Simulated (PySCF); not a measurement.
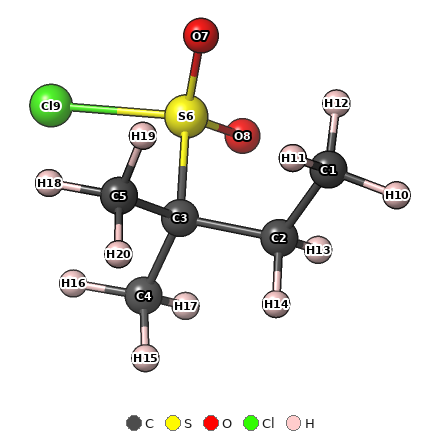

C₅H₁₁ClO₂S, SMILES CCC(C)(C)S(=O)(=O)Cl. Vertical core-electron binding energies by ΔSCF (SCAN, pcX-2 on the ionised atom, pcseg-1 elsewhere, spin-free X2C; PySCF 2.14.0, at a PBE0-D3(BJ)/def2-SVP geometry (no frequency check)), gas phase, against the vacuum level. One atom of each kind was ionised; within a panel, areas follow the number of like atoms and 2j + 1 (2p levels are split by first-order spin-orbit coupling, an approximation), each panel is scaled alone, Gaussians of 1.0 eV full width. Only the regions named are shown. Lines closer than the width merge in the curve. The order of lines from different atoms under 0.3 eV apart is within the error of the method.

Predict the C 1s and Cl 2p photoelectron lines.

```
   level   atoms  binding energy (eV)
    C 1s      C3                292.1
    C 1s      C2                291.3
    C 1s  C4, C5                291.2
    C 1s      C1                290.9
Cl 2p1/2     Cl9                207.3
Cl 2p3/2     Cl9                205.7
```

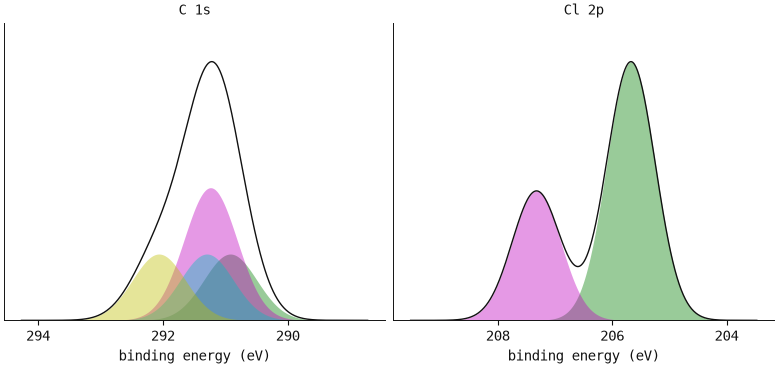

Caveats: one conformer of a flexible molecule.

The PySCF run behind this (20 atoms in its input) took 3.2 min (wall time) on one thread of Arm Neoverse V2, with a peak memory of 0.84 GiB. The host was shared with other jobs, which can slow a run.
